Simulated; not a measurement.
# Run report: Si$_{2}$H$_{5}$, single-point calculation

Si$_{2}$H$_{5}$, multiplicity 2, computed with HF/def2-TZVP, UHF.

The geometry was optimised with r2SCAN/def2-SVP.

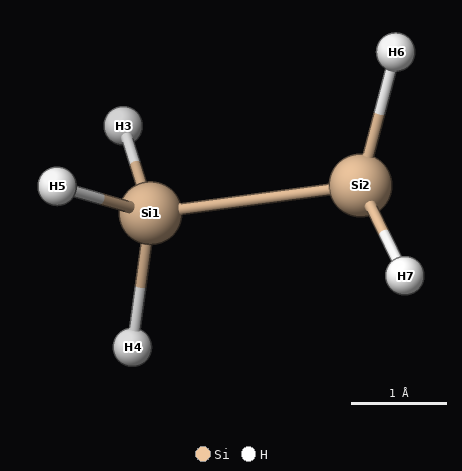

**Figure 1.** The structure as given in the input (ball-and-stick view, seen at a tilt; atoms are numbered from 1 in the order of the input).

Input:
```yaml
crystal:
  periodic: [false, false, false]
  atoms:
    - {symbol: Si, position_ang: [-0.360433, 0.517592, -1.012947]}
    - {symbol: Si, position_ang: [0.318700, -0.442926, 0.998810]}
    - {symbol: H, position_ang: [0.846867, 0.943310, -1.783759]}
    - {symbol: H, position_ang: [-1.113339, -0.497555, -1.810174]}
    - {symbol: H, position_ang: [-1.241689, 1.712787, -0.815887]}
    - {symbol: H, position_ang: [1.197577, 0.421767, 1.844549]}
    - {symbol: H, position_ang: [-0.783682, -1.031376, 1.819708]}
basis:
  gaussian:
    orbitals: def2-TZVP
total_charge: 0
magnetization:
  spin_polarized: true
  initial_magnetization: 1
hamiltonian:
  xc: hf
```

Hardware: 1 thread of Arm Neoverse V1, 24 GiB of memory available, shared host.

Command:
```bash
dft run in.yaml --threads 1 --pin off --max-ram 3480MiB --events-out events.jsonl --progress --plain --runs-dir runs
```

Output:
```
Functional definition: HF
  name "HF"
  exchange = exact_x
  correlation = 0
836 factors; their error is unknown
mean field evaluation 1: about -15801.2908 eV, gradient 9.5e0 eV
mean field evaluation 2: about -15802.4405 eV, gradient 3.3e0 eV
mean field evaluation 4: about -15802.6365 eV, gradient 3.2e-1 eV
mean field evaluation 8: about -15802.9402 eV, gradient 2.9e-1 eV
mean field -15802.94035500 eV, -580.7473464285 hartree, gradient 2.1e-5 eV, S^2 0.759871; 0 other end points of the search recorded, 0 dependent functions left out
reference -15802.94035500 eV, -580.7473464285 hartree; 17, 16 occupied and 87, 88 virtual orbitals, 836 factors
Total energy: -15802.94035500 eV, -580.7473464285 hartree
```

Results in brief:

| quantity | value |
| --- | --- |
| outcome | converged |
| total energy | −580.747346 hartree |
| basis functions | 104 |
| ⟨S²⟩ | 0.760 |
| SCF solution under orbital rotations | stable |
| wall time | 1.1 s |
| peak memory | 0.16 GiB |
